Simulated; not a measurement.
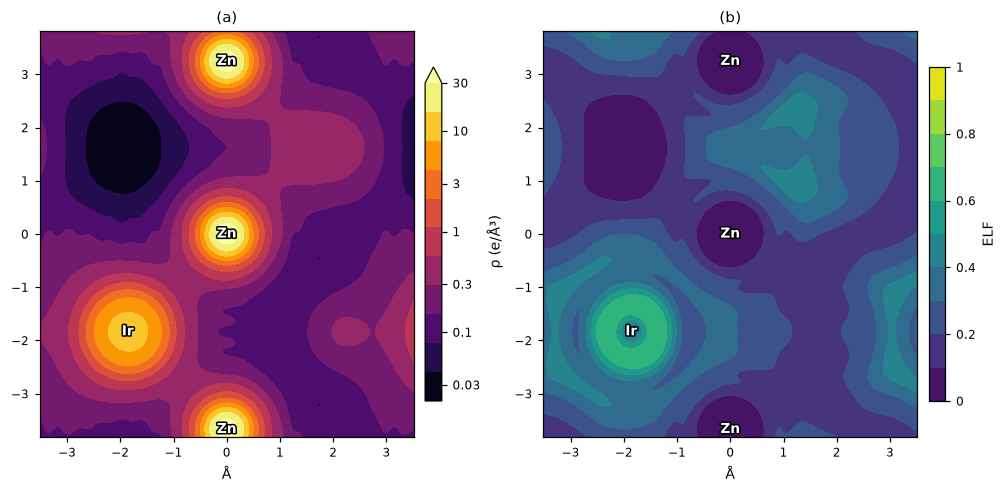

Zn3Ir. (a) valence charge density (pseudo); (b) electron localisation function on the (100) plane of the conventional cell.

Space group P4₂/mnm; a generated structure, not necessarily the stable one.

The calculation used DFT PBEsol, spin-orbit coupling, plane waves, PAW.

Core electrons are frozen (PAW), and the valence fields are smoothed inside the atomic spheres.

What does the map show?

Answer. The plane passes through Zn and Ir nuclei. Zn–Ir (2.62 Å): ρ is about 0.38 e/Å³ halfway; the ELF is about 0.30 at the midpoint. Between the atoms the lowest density in this plane is 0.02 e/Å³. The features right at Ir lie inside the PAW spheres, where the map follows smoothed inner orbitals and isn't to be read closely.

Does the calculation give a band gap?

Answer. It is metallic or semimetallic at this level of theory: no gap opens.

Run time: the run behind this (16 atoms in its input) took 12 min (wall time) on 4 threads of Intel Xeon Platinum 8259CL (Skylake/Cascade Lake), with a peak memory of 5.8 GiB. The host was shared, so the time is rough. The program was a development build.
